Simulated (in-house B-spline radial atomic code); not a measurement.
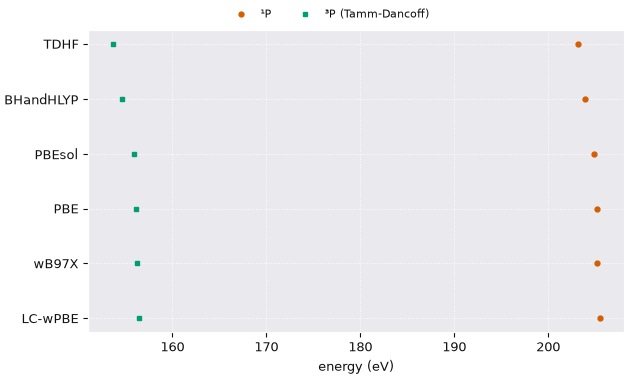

The closed-shell system Cd³⁰⁺, [Ne] 3s2 3p6. All runs are linear response, scalar-relativistic (spin-free X2C), without spin-orbit coupling, computed with an in-house B-spline radial code. The plot shows the lowest ¹P (full response) and ³P (Tamm-Dancoff) excitations, 3p→3d, by BHandHLYP, LC-wPBE, PBE, PBEsol, TDHF and wB97X.

**How do the methods compare?**

The ¹P energy runs from 203.2 eV (TDHF) to 205.5 eV (LC-wPBE), the ³P energy from 153.6 eV (TDHF) to 156.4 eV (LC-wPBE). The gap between the two (full singlet less Tamm-Dancoff triplet) is smallest for wB97X (48.9 eV) and largest for TDHF (49.5 eV).

Timing: 6 timed runs behind this took 0.7 to 1.9 s of wall time each (median 0.9 s), on one thread of Arm Neoverse N1. The hosts were shared with other jobs.
